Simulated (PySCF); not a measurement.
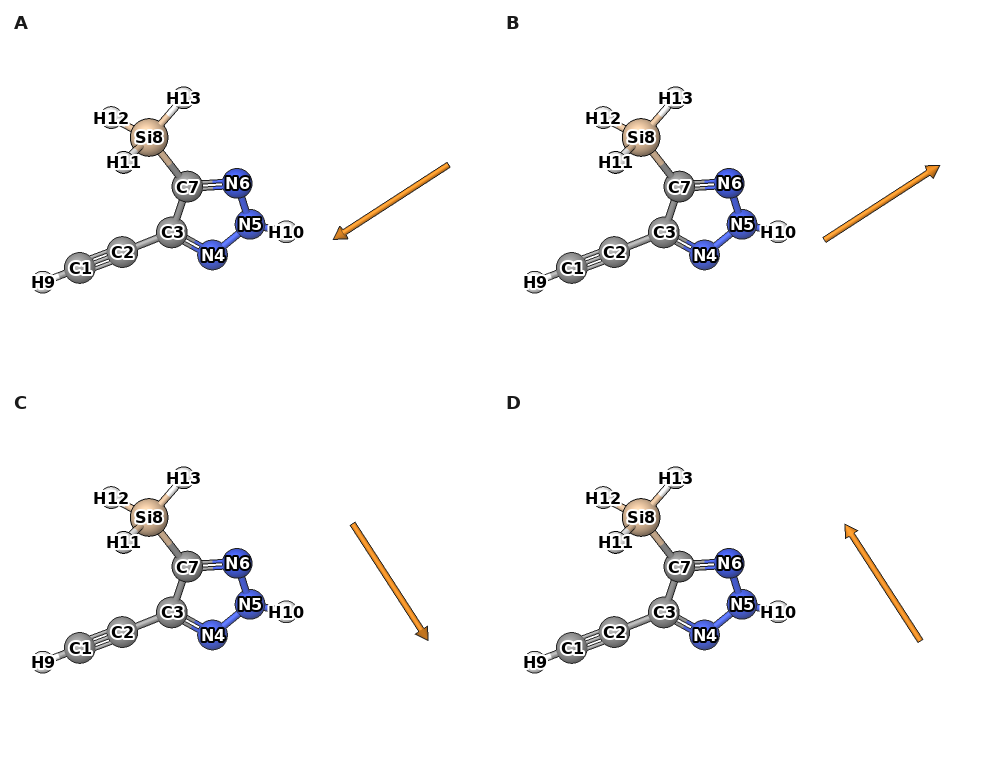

The same molecule four times, each with an arrow. The geometry was computed by an optimisation with GFN2-xTB. No frequency run is at hand to confirm it as a minimum. Level of theory: PBE0/pcSseg-1, gas phase (PySCF 2.14.0).

**Which arrow points along the dipole moment, from the negative to the positive end?**

B. The dipole moment is 0.32 D; it points from the side of H9 to the side of H10, H13 (the outermost atoms at the two ends).

The geometry is semi-empirical. Around Si such bond lengths and angles can be off by a tenth of an ångström or more and by several degrees, and values that hang on the shape move with them.

Time and hardware: the PBE0/pcSseg-1 NMR shielding run behind this (13 atoms in its input) took 21 s on one thread of Intel Xeon Platinum 8559C, with a peak memory of 0.74 GiB. The host was shared with other jobs, which can slow a run.
